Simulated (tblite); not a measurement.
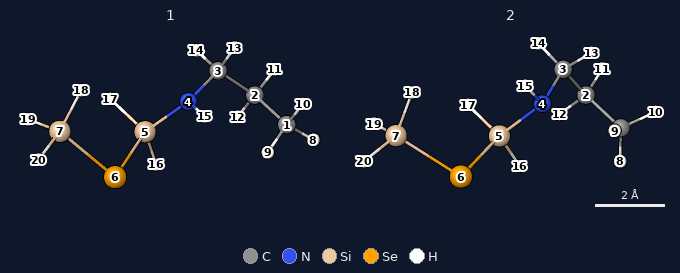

Two geometries of C$_{3}$H$_{13}$NSeSi$_{2}$, drawn at one scale. One is the start of a relaxation, the other its converged end. A ball-and-stick model, seen at a tilt.

All numbers below come from tblite 0.8.0, GFN2-xTB geometry optimisation, gas phase. 

Q: Which of the two is the end point?

A: Structure 1 is the relaxed one. The atom that moves furthest after the best rigid fit is H10 (1.27 Å). Largest moves by element: H 1.27 Å, N 0.57 Å, Si 0.51 Å, C 0.36 Å, Se 0.26 Å. Some distances before and after: N4–Si5 1.791 → 1.708 Å, C1–H10 1.127 → 1.088 Å, C1–H9 1.119 → 1.088 Å, N4–H15 1.041 → 1.011 Å. Bond angles that change, for instance: C3–N4–Si5 111.4° → 122.8°, Si5–N4–H15 106.3° → 117.5°, Se6–Si7–H20 113.0° → 104.2°. Among other motions, groups turn about C1–C2 by about 50°. The energy falls by 17.7 kcal/mol in 205 geometry steps.

Timing: the GFN2-xTB geometry optimisation behind this (20 atoms in its input) needed 1.7 s of wall time on one thread of Arm Neoverse V2, with a peak memory of 0.18 GiB. The host was shared with other jobs, which can slow a run.
